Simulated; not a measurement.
Run report: CH₂BOS, molecular dynamics (part 1 of 3)

- system: CH₂BOS, multiplicity 2
- method: UKS PBE-D4/def2-SVP

It belongs to a series of runs on one base structure; here: dynamics from the highest image of the converged band.

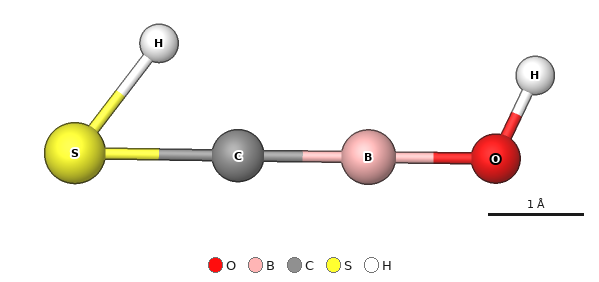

The structure as given in the input (ball-and-stick view, seen on its broad side).

Input
```yaml
crystal:
  periodic: [false, false, false]
  atoms:
    - { symbol: O, position_ang: [0.308859, -0.563282, -1.861052] }
    - { symbol: B, position_ang: [0.195797, -0.386834, -0.537791] }
    - { symbol: C, position_ang: [0.079245, -0.206861, 0.819669] }
    - { symbol: S, position_ang: [-0.068907, 0.024371, 2.513651] }
    - { symbol: H, position_ang: [-0.028284, 0.174571, -2.402078] }
    - { symbol: H, position_ang: [-0.48672, 0.958036, 1.46761] }
magnetization:
  spin_polarized: true
  initial_magnetization: 1
basis:
  gaussian: { orbitals: def2-SVP }
hamiltonian:
  xc: pbe
  dispersion: d4
md:
  timestep: 0.5
  n_steps: 200
  ensemble: nve
  temperature: 100.0
  initial_velocities: maxwell_boltzmann
  seed: 7706
```

Run on 2 threads of Intel Xeon (Granite Rapids), 16 GiB of memory available, shared host.

Launched with:
```bash
dft run input.yaml --threads 2 --pin off --max-ram 3072MiB --backend cpu --events-out ev --progress --plain --runs-dir out
```

The program's output
```
Engine: dft, x86_64-unknown-linux-gnu
Functional definition: PBE
  parameter kappa = 0.804
  parameter beta = 0.06672455060314922
  exchange = pbe_x(kappa = kappa, mu = beta*pi^2/3)
  correlation = pbe_c(beta = beta)
776 factors; their error is unknown
mean field evaluation 1: about -14596.6038 eV, gradient 5.2e1 eV
mean field evaluation 2: about -14530.8293 eV, gradient 1.1e2 eV
mean field evaluation 4: about -14606.9385 eV, gradient 2.1e1 eV
mean field evaluation 8: about -14610.0412 eV, gradient 1.9e-1 eV
mean field evaluation 16: about -14610.0093 eV, gradient 8.5e-4 eV
mean field -14610.00931227 eV, -536.9079392061 hartree, gradient 5.4e-5 eV, S^2 0.751324; 1 other end points of the search recorded, 0 dependent functions left out
the calculation of the forces begins
reference -14610.00933914 eV, -536.9079401934 hartree; 19, 18 occupied and 51, 52 virtual orbitals, 776 factors
md step     0: t =     0.00 fs  T =   100.0 K  F+E_penalty+E_count = -14610.11769975 eV  E_kin = 0.051704 eV  conserved = -14610.06599575 eV  (54 SCF iters)
these checks for a lower state are left out or cut short: starts, cluster_reference, orbital_swaps, neighbouring_geometries, increment
776 factors; their error is unknown
mean field evaluation 32: about -14610.0091 eV, gradient 1.7e-5 eV
mean field -14610.00910662 eV, -536.9079316486 hartree, gradient 1.7e-5 eV, S^2 0.751318; 0 other end points of the search recorded, 0 dependent functions left out
the calculation of the forces begins
reference -14610.00913346 eV, -536.9079326348 hartree; 19, 18 occupied and 51, 52 virtual orbitals, 776 factors
md step     1: t =     0.50 fs  T =    99.4 K  F+E_penalty+E_count = -14610.11739968 eV  E_kin = 0.051411 eV  conserved = -14610.06598840 eV  (36 SCF iters)
[... from here on the SCF iterations and repeated set-up lines of each step are left out, up to the last step ...]
md step     2: t =     1.00 fs  T =    97.9 K  F+E_penalty+E_count = -14610.11659237 eV  E_kin = 0.050619 eV  conserved = -14610.06597289 eV  (35 SCF iters)
md step     3: t =     1.50 fs  T =    95.8 K  F+E_penalty+E_count = -14610.11551172 eV  E_kin = 0.049556 eV  conserved = -14610.06595527 eV  (36 SCF iters)
md step     4: t =     2.00 fs  T =    93.8 K  F+E_penalty+E_count = -14610.11442659 eV  E_kin = 0.048485 eV  conserved = -14610.06594200 eV  (34 SCF iters)
md step     5: t =     2.50 fs  T =    92.1 K  F+E_penalty+E_count = -14610.11354034 eV  E_kin = 0.047603 eV  conserved = -14610.06593719 eV  (35 SCF iters)
md step     6: t =     3.00 fs  T =    90.9 K  F+E_penalty+E_count = -14610.11293064 eV  E_kin = 0.046991 eV  conserved = -14610.06594007 eV  (35 SCF iters)
md step     7: t =     3.50 fs  T =    90.2 K  F+E_penalty+E_count = -14610.11255945 eV  E_kin = 0.046613 eV  conserved = -14610.06594607 eV  (35 SCF iters)
md step     8: t =     4.00 fs  T =    89.7 K  F+E_penalty+E_count = -14610.11234188 eV  E_kin = 0.046392 eV  conserved = -14610.06594951 eV  (35 SCF iters)
md step     9: t =     4.50 fs  T =    89.5 K  F+E_penalty+E_count = -14610.11223297 eV  E_kin = 0.046286 eV  conserved = -14610.06594653 eV  (35 SCF iters)
md step    10: t =     5.00 fs  T =    89.6 K  F+E_penalty+E_count = -14610.11228697 eV  E_kin = 0.046350 eV  conserved = -14610.06593672 eV  (35 SCF iters)
md step    11: t =     5.50 fs  T =    90.4 K  F+E_penalty+E_count = -14610.11266355 eV  E_kin = 0.046741 eV  conserved = -14610.06592281 eV  (36 SCF iters)
md step    12: t =     6.00 fs  T =    92.2 K  F+E_penalty+E_count = -14610.11358562 eV  E_kin = 0.047677 eV  conserved = -14610.06590885 eV  (35 SCF iters)
md step    13: t =     6.50 fs  T =    95.5 K  F+E_penalty+E_count = -14610.11527563 eV  E_kin = 0.049377 eV  conserved = -14610.06589815 eV  (36 SCF iters)
md step    14: t =     7.00 fs  T =   100.6 K  F+E_penalty+E_count = -14610.11790388 eV  E_kin = 0.052012 eV  conserved = -14610.06589160 eV  (36 SCF iters)
md step    15: t =     7.50 fs  T =   107.7 K  F+E_penalty+E_count = -14610.12157512 eV  E_kin = 0.055688 eV  conserved = -14610.06588698 eV  (36 SCF iters)
md step    16: t =     8.00 fs  T =   117.0 K  F+E_penalty+E_count = -14610.12636418 eV  E_kin = 0.060485 eV  conserved = -14610.06587934 eV  (36 SCF iters)
md step    17: t =     8.50 fs  T =   128.7 K  F+E_penalty+E_count = -14610.13239306 eV  E_kin = 0.066530 eV  conserved = -14610.06586293 eV  (36 SCF iters)
md step    18: t =     9.00 fs  T =   143.3 K  F+E_penalty+E_count = -14610.13992305 eV  E_kin = 0.074090 eV  conserved = -14610.06583297 eV  (35 SCF iters)
md step    19: t =     9.50 fs  T =   161.8 K  F+E_penalty+E_count = -14610.14942867 eV  E_kin = 0.083640 eV  conserved = -14610.06578869 eV  (36 SCF iters)
md step    20: t =    10.00 fs  T =   185.4 K  F+E_penalty+E_count = -14610.16161662 eV  E_kin = 0.095883 eV  conserved = -14610.06573328 eV  (36 SCF iters)
md step    21: t =    10.50 fs  T =   216.0 K  F+E_penalty+E_count = -14610.17737759 eV  E_kin = 0.111704 eV  conserved = -14610.06567394 eV  (36 SCF iters)
md step    22: t =    11.00 fs  T =   255.4 K  F+E_penalty+E_count = -14610.19767954 eV  E_kin = 0.132060 eV  conserved = -14610.06561971 eV  (36 SCF iters)
md step    23: t =    11.50 fs  T =   305.3 K  F+E_penalty+E_count = -14610.22343692 eV  E_kin = 0.157858 eV  conserved = -14610.06557898 eV  (37 SCF iters)
md step    24: t =    12.00 fs  T =   367.2 K  F+E_penalty+E_count = -14610.25539180 eV  E_kin = 0.189833 eV  conserved = -14610.06555918 eV  (38 SCF iters, 3 dispersion substeps)
md step    25: t =    12.50 fs  T =   441.8 K  F+E_penalty+E_count = -14610.29401676 eV  E_kin = 0.228449 eV  conserved = -14610.06556780 eV  (36 SCF iters, 3 dispersion substeps)
md step    26: t =    13.00 fs  T =   529.6 K  F+E_penalty+E_count = -14610.33942479 eV  E_kin = 0.273811 eV  conserved = -14610.06561347 eV  (36 SCF iters, 3 dispersion substeps)
md step    27: t =    13.50 fs  T =   629.7 K  F+E_penalty+E_count = -14610.39126694 eV  E_kin = 0.325563 eV  conserved = -14610.06570387 eV  (37 SCF iters, 3 dispersion substeps)
md step    28: t =    14.00 fs  T =   740.4 K  F+E_penalty+E_count = -14610.44864955 eV  E_kin = 0.382813 eV  conserved = -14610.06583622 eV  (38 SCF iters, 3 dispersion substeps)
md step    29: t =    14.50 fs  T =   859.1 K  F+E_penalty+E_count = -14610.51019574 eV  E_kin = 0.444212 eV  conserved = -14610.06598332 eV  (62 SCF iters, 3 dispersion substeps)
md step    30: t =    15.00 fs  T =   983.2 K  F+E_penalty+E_count = -14610.57443857 eV  E_kin = 0.508353 eV  conserved = -14610.06608511 eV  (38 SCF iters, 3 dispersion substeps)
md step    31: t =    15.50 fs  T =  1111.3 K  F+E_penalty+E_count = -14610.64063420 eV  E_kin = 0.574567 eV  conserved = -14610.06606756 eV  (37 SCF iters, 3 dispersion substeps)
md step    32: t =    16.00 fs  T =  1245.2 K  F+E_penalty+E_count = -14610.70970083 eV  E_kin = 0.643799 eV  conserved = -14610.06590148 eV  (36 SCF iters, 3 dispersion substeps)
md step    33: t =    16.50 fs  T =  1390.2 K  F+E_penalty+E_count = -14610.78445365 eV  E_kin = 0.718776 eV  conserved = -14610.06567806 eV  (36 SCF iters, 3 dispersion substeps)
md step    34: t =    17.00 fs  T =  1552.3 K  F+E_penalty+E_count = -14610.86820768 eV  E_kin = 0.802598 eV  conserved = -14610.06560954 eV  (36 SCF iters, 3 dispersion substeps)
md step    35: t =    17.50 fs  T =  1732.9 K  F+E_penalty+E_count = -14610.96186989 eV  E_kin = 0.895976 eV  conserved = -14610.06589427 eV  (36 SCF iters, 3 dispersion substeps)
md step    36: t =    18.00 fs  T =  1924.1 K  F+E_penalty+E_count = -14611.06136753 eV  E_kin = 0.994834 eV  conserved = -14610.06653388 eV  (35 SCF iters, 3 dispersion substeps)
md step    37: t =    18.50 fs  T =  2109.1 K  F+E_penalty+E_count = -14611.15778812 eV  E_kin = 1.090487 eV  conserved = -14610.06730130 eV  (35 SCF iters, 3 dispersion substeps)
md step    38: t =    19.00 fs  T =  2268.0 K  F+E_penalty+E_count = -14611.24056159 eV  E_kin = 1.172655 eV  conserved = -14610.06790674 eV  (34 SCF iters, 3 dispersion substeps)
md step    39: t =    19.50 fs  T =  2385.2 K  F+E_penalty+E_count = -14611.30143516 eV  E_kin = 1.233249 eV  conserved = -14610.06818635 eV  (35 SCF iters, 3 dispersion substeps)
md step    40: t =    20.00 fs  T =  2453.5 K  F+E_penalty+E_count = -14611.33670589 eV  E_kin = 1.268553 eV  conserved = -14610.06815337 eV  (34 SCF iters, 3 dispersion substeps)
md step    41: t =    20.50 fs  T =  2473.9 K  F+E_penalty+E_count = -14611.34701965 eV  E_kin = 1.279097 eV  conserved = -14610.06792223 eV  (34 SCF iters, 3 dispersion substeps)
md step    42: t =    21.00 fs  T =  2452.7 K  F+E_penalty+E_count = -14611.33575894 eV  E_kin = 1.268144 eV  conserved = -14610.06761485 eV  (34 SCF iters, 3 dispersion substeps)
md step    43: t =    21.50 fs  T =  2398.3 K  F+E_penalty+E_count = -14611.30731560 eV  E_kin = 1.240002 eV  conserved = -14610.06731359 eV  (33 SCF iters, 3 dispersion substeps)
md step    44: t =    22.00 fs  T =  2318.7 K  F+E_penalty+E_count = -14611.26592978 eV  E_kin = 1.198873 eV  conserved = -14610.06705682 eV  (33 SCF iters, 3 dispersion substeps)
md step    45: t =    22.50 fs  T =  2220.9 K  F+E_penalty+E_count = -14611.21516727 eV  E_kin = 1.148314 eV  conserved = -14610.06685308 eV  (34 SCF iters, 3 dispersion substeps)
md step    46: t =    23.00 fs  T =  2110.3 K  F+E_penalty+E_count = -14611.15781517 eV  E_kin = 1.091116 eV  conserved = -14610.06669896 eV  (33 SCF iters, 3 dispersion substeps)
md step    47: t =    23.50 fs  T =  1990.8 K  F+E_penalty+E_count = -14611.09592058 eV  E_kin = 1.029335 eV  conserved = -14610.06658563 eV  (33 SCF iters, 3 dispersion substeps)
md step    48: t =    24.00 fs  T =  1865.1 K  F+E_penalty+E_count = -14611.03081347 eV  E_kin = 0.964312 eV  conserved = -14610.06650134 eV  (33 SCF iters, 3 dispersion substeps)
md step    49: t =    24.50 fs  T =  1734.6 K  F+E_penalty+E_count = -14610.96329490 eV  E_kin = 0.896860 eV  conserved = -14610.06643492 eV  (33 SCF iters, 3 dispersion substeps)
md step    50: t =    25.00 fs  T =  1600.7 K  F+E_penalty+E_count = -14610.89399654 eV  E_kin = 0.827615 eV  conserved = -14610.06638111 eV  (33 SCF iters, 3 dispersion substeps)
md step    51: t =    25.50 fs  T =  1464.4 K  F+E_penalty+E_count = -14610.82346984 eV  E_kin = 0.757138 eV  conserved = -14610.06633205 eV  (33 SCF iters, 3 dispersion substeps)
md step    52: t =    26.00 fs  T =  1326.8 K  F+E_penalty+E_count = -14610.75228284 eV  E_kin = 0.686009 eV  conserved = -14610.06627341 eV  (33 SCF iters, 3 dispersion substeps)
md step    53: t =    26.50 fs  T =  1189.9 K  F+E_penalty+E_count = -14610.68140402 eV  E_kin = 0.615210 eV  conserved = -14610.06619364 eV  (34 SCF iters, 3 dispersion substeps)
md step    54: t =    27.00 fs  T =  1056.6 K  F+E_penalty+E_count = -14610.61239180 eV  E_kin = 0.546298 eV  conserved = -14610.06609385 eV  (34 SCF iters, 3 dispersion substeps)
md step    55: t =    27.50 fs  T =   930.4 K  F+E_penalty+E_count = -14610.54704838 eV  E_kin = 0.481070 eV  conserved = -14610.06597838 eV  (34 SCF iters, 3 dispersion substeps)
md step    56: t =    28.00 fs  T =   814.9 K  F+E_penalty+E_count = -14610.48718200 eV  E_kin = 0.421330 eV  conserved = -14610.06585171 eV  (34 SCF iters, 3 dispersion substeps)
md step    57: t =    28.50 fs  T =   713.6 K  F+E_penalty+E_count = -14610.43466710 eV  E_kin = 0.368944 eV  conserved = -14610.06572292 eV  (34 SCF iters, 3 dispersion substeps)
md step    58: t =    29.00 fs  T =   630.2 K  F+E_penalty+E_count = -14610.39142780 eV  E_kin = 0.325824 eV  conserved = -14610.06560412 eV  (32 SCF iters, 3 dispersion substeps)
md step    59: t =    29.50 fs  T =   568.2 K  F+E_penalty+E_count = -14610.35927475 eV  E_kin = 0.293767 eV  conserved = -14610.06550813 eV  (33 SCF iters, 3 dispersion substeps)
md step    60: t =    30.00 fs  T =   530.4 K  F+E_penalty+E_count = -14610.33970057 eV  E_kin = 0.274256 eV  conserved = -14610.06544425 eV  (33 SCF iters, 3 dispersion substeps)
md step    61: t =    30.50 fs  T =   518.9 K  F+E_penalty+E_count = -14610.33371247 eV  E_kin = 0.268293 eV  conserved = -14610.06541940 eV  (33 SCF iters, 3 dispersion substeps)
md step    62: t =    31.00 fs  T =   534.3 K  F+E_penalty+E_count = -14610.34171451 eV  E_kin = 0.276277 eV  conserved = -14610.06543740 eV  (33 SCF iters, 3 dispersion substeps)
md step    63: t =    31.50 fs  T =   576.2 K  F+E_penalty+E_count = -14610.36344142 eV  E_kin = 0.297942 eV  conserved = -14610.06549894 eV  (33 SCF iters, 3 dispersion substeps)
md step    64: t =    32.00 fs  T =   642.8 K  F+E_penalty+E_count = -14610.39794335 eV  E_kin = 0.332342 eV  conserved = -14610.06560112 eV  (33 SCF iters, 3 dispersion substeps)
md step    65: t =    32.50 fs  T =   730.9 K  F+E_penalty+E_count = -14610.44362945 eV  E_kin = 0.377892 eV  conserved = -14610.06573709 eV  (33 SCF iters, 3 dispersion substeps)
md step    66: t =    33.00 fs  T =   836.5 K  F+E_penalty+E_count = -14610.49837612 eV  E_kin = 0.432480 eV  conserved = -14610.06589634 eV  (43 SCF iters, 3 dispersion substeps)
md step    67: t =    33.50 fs  T =   954.7 K  F+E_penalty+E_count = -14610.55969389 eV  E_kin = 0.493629 eV  conserved = -14610.06606530 eV  (33 SCF iters, 3 dispersion substeps)
md step    68: t =    34.00 fs  T =  1080.6 K  F+E_penalty+E_count = -14610.62493762 eV  E_kin = 0.558707 eV  conserved = -14610.06623030 eV  (34 SCF iters, 3 dispersion substeps)
md step    69: t =    34.50 fs  T =  1209.1 K  F+E_penalty+E_count = -14610.69152951 eV  E_kin = 0.625151 eV  conserved = -14610.06637862 eV  (33 SCF iters, 3 dispersion substeps)
md step    70: t =    35.00 fs  T =  1335.8 K  F+E_penalty+E_count = -14610.75716857 eV  E_kin = 0.690669 eV  conserved = -14610.06649911 eV  (33 SCF iters, 3 dispersion substeps)
md step    71: t =    35.50 fs  T =  1457.2 K  F+E_penalty+E_count = -14610.82000073 eV  E_kin = 0.753415 eV  conserved = -14610.06658611 eV  (32 SCF iters, 3 dispersion substeps)
md step    72: t =    36.00 fs  T =  1570.6 K  F+E_penalty+E_count = -14610.87871258 eV  E_kin = 0.812075 eV  conserved = -14610.06663787 eV  (32 SCF iters, 3 dispersion substeps)
md step    73: t =    36.50 fs  T =  1674.7 K  F+E_penalty+E_count = -14610.93253904 eV  E_kin = 0.865881 eV  conserved = -14610.06665816 eV  (32 SCF iters, 3 dispersion substeps)
md step    74: t =    37.00 fs  T =  1768.8 K  F+E_penalty+E_count = -14610.98118669 eV  E_kin = 0.914533 eV  conserved = -14610.06665398 eV  (33 SCF iters, 3 dispersion substeps)
md step    75: t =    37.50 fs  T =  1853.0 K  F+E_penalty+E_count = -14611.02471626 eV  E_kin = 0.958082 eV  conserved = -14610.06663386 eV  (32 SCF iters, 3 dispersion substeps)
md step    76: t =    38.00 fs  T =  1927.9 K  F+E_penalty+E_count = -14611.06342804 eV  E_kin = 0.996824 eV  conserved = -14610.06660424 eV  (31 SCF iters, 3 dispersion substeps)
md step    77: t =    38.50 fs  T =  1994.4 K  F+E_penalty+E_count = -14611.09777847 eV  E_kin = 1.031210 eV  conserved = -14610.06656871 eV  (32 SCF iters, 3 dispersion substeps)
md step    78: t =    39.00 fs  T =  2053.6 K  F+E_penalty+E_count = -14611.12833276 eV  E_kin = 1.061806 eV  conserved = -14610.06652718 eV  (32 SCF iters, 3 dispersion substeps)
md step    79: t =    39.50 fs  T =  2106.8 K  F+E_penalty+E_count = -14611.15575965 eV  E_kin = 1.089281 eV  conserved = -14610.06647895 eV  (32 SCF iters, 3 dispersion substeps)
md step    80: t =    40.00 fs  T =  2155.4 K  F+E_penalty+E_count = -14611.18084181 eV  E_kin = 1.114417 eV  conserved = -14610.06642448 eV  (32 SCF iters, 3 dispersion substeps)
md step    81: t =    40.50 fs  T =  2201.2 K  F+E_penalty+E_count = -14611.20446300 eV  E_kin = 1.138096 eV  conserved = -14610.06636745 eV  (33 SCF iters, 3 dispersion substeps)
md step    82: t =    41.00 fs  T =  2245.9 K  F+E_penalty+E_count = -14611.22754410 eV  E_kin = 1.161230 eV  conserved = -14610.06631417 eV  (33 SCF iters, 3 dispersion substeps)
md step    83: t =    41.50 fs  T =  2291.2 K  F+E_penalty+E_count = -14611.25093937 eV  E_kin = 1.184668 eV  conserved = -14610.06627165 eV  (33 SCF iters, 3 dispersion substeps)
md step    84: t =    42.00 fs  T =  2338.5 K  F+E_penalty+E_count = -14611.27532586 eV  E_kin = 1.209081 eV  conserved = -14610.06624494 eV  (33 SCF iters, 3 dispersion substeps)
md step    85: t =    42.50 fs  T =  2388.4 K  F+E_penalty+E_count = -14611.30112475 eV  E_kin = 1.234888 eV  conserved = -14610.06623657 eV  (33 SCF iters, 3 dispersion substeps)
md step    86: t =    43.00 fs  T =  2441.3 K  F+E_penalty+E_count = -14611.32847311 eV  E_kin = 1.262227 eV  conserved = -14610.06624607 eV  (34 SCF iters, 3 dispersion substeps)
md step    87: t =    43.50 fs  T =  2496.8 K  F+E_penalty+E_count = -14611.35724028 eV  E_kin = 1.290969 eV  conserved = -14610.06627126 eV  (34 SCF iters, 3 dispersion substeps)
md step    88: t =    44.00 fs  T =  2554.5 K  F+E_penalty+E_count = -14611.38706347 eV  E_kin = 1.320754 eV  conserved = -14610.06630921 eV  (34 SCF iters, 3 dispersion substeps)
md step    89: t =    44.50 fs  T =  2613.0 K  F+E_penalty+E_count = -14611.41740458 eV  E_kin = 1.351047 eV  conserved = -14610.06635740 eV  (33 SCF iters, 3 dispersion substeps)
md step    90: t =    45.00 fs  T =  2671.4 K  F+E_penalty+E_count = -14611.44763287 eV  E_kin = 1.381218 eV  conserved = -14610.06641464 eV  (32 SCF iters, 3 dispersion substeps)
md step    91: t =    45.50 fs  T =  2728.2 K  F+E_penalty+E_count = -14611.47704819 eV  E_kin = 1.410564 eV  conserved = -14610.06648446 eV  (32 SCF iters, 3 dispersion substeps)
md step    92: t =    46.00 fs  T =  2781.6 K  F+E_penalty+E_count = -14611.50476222 eV  E_kin = 1.438192 eV  conserved = -14610.06657034 eV  (33 SCF iters, 3 dispersion substeps)
md step    93: t =    46.50 fs  T =  2829.5 K  F+E_penalty+E_count = -14611.52960831 eV  E_kin = 1.462941 eV  conserved = -14610.06666685 eV  (32 SCF iters, 3 dispersion substeps)
md step    94: t =    47.00 fs  T =  2869.3 K  F+E_penalty+E_count = -14611.55028935 eV  E_kin = 1.483534 eV  conserved = -14610.06675523 eV  (32 SCF iters, 3 dispersion substeps)
md step    95: t =    47.50 fs  T =  2899.1 K  F+E_penalty+E_count = -14611.56575860 eV  E_kin = 1.498955 eV  conserved = -14610.06680316 eV  (30 SCF iters, 3 dispersion substeps)
md step    96: t =    48.00 fs  T =  2918.5 K  F+E_penalty+E_count = -14611.57575195 eV  E_kin = 1.508981 eV  conserved = -14610.06677122 eV  (30 SCF iters, 3 dispersion substeps)
md step    97: t =    48.50 fs  T =  2929.6 K  F+E_penalty+E_count = -14611.58136314 eV  E_kin = 1.514736 eV  conserved = -14610.06662762 eV  (30 SCF iters, 3 dispersion substeps)
md step    98: t =    49.00 fs  T =  2938.0 K  F+E_penalty+E_count = -14611.58544246 eV  E_kin = 1.519069 eV  conserved = -14610.06637316 eV  (30 SCF iters, 3 dispersion substeps)
md step    99: t =    49.50 fs  T =  2952.2 K  F+E_penalty+E_count = -14611.59247274 eV  E_kin = 1.526408 eV  conserved = -14610.06606491 eV  (31 SCF iters, 3 dispersion substeps)
md step   100: t =    50.00 fs  T =  2982.0 K  F+E_penalty+E_count = -14611.60761417 eV  E_kin = 1.541798 eV  conserved = -14610.06581638 eV  (31 SCF iters, 3 dispersion substeps)
md step   101: t =    50.50 fs  T =  3035.0 K  F+E_penalty+E_count = -14611.63495350 eV  E_kin = 1.569194 eV  conserved = -14610.06575923 eV  (32 SCF iters, 3 dispersion substeps)
md step   102: t =    51.00 fs  T =  3113.1 K  F+E_penalty+E_count = -14611.67555204 eV  E_kin = 1.609577 eV  conserved = -14610.06597535 eV  (32 SCF iters, 3 dispersion substeps)
md step   103: t =    51.50 fs  T =  3210.3 K  F+E_penalty+E_count = -14611.72628330 eV  E_kin = 1.659842 eV  conserved = -14610.06644120 eV  (34 SCF iters, 3 dispersion substeps)
md step   104: t =    52.00 fs  T =  3313.5 K  F+E_penalty+E_count = -14611.78023380 eV  E_kin = 1.713204 eV  conserved = -14610.06702969 eV  (35 SCF iters, 3 dispersion substeps)
md step   105: t =    52.50 fs  T =  3406.0 K  F+E_penalty+E_count = -14611.82860723 eV  E_kin = 1.761034 eV  conserved = -14610.06757285 eV  (35 SCF iters, 3 dispersion substeps)
```

The PBE-D4/def2-SVP dynamics run behind this (6 atoms in its input) took 2.3 min on 2 threads of Intel Xeon 6975P-C (Granite Rapids). The machine was shared, so the time is rough. The program was a development build.
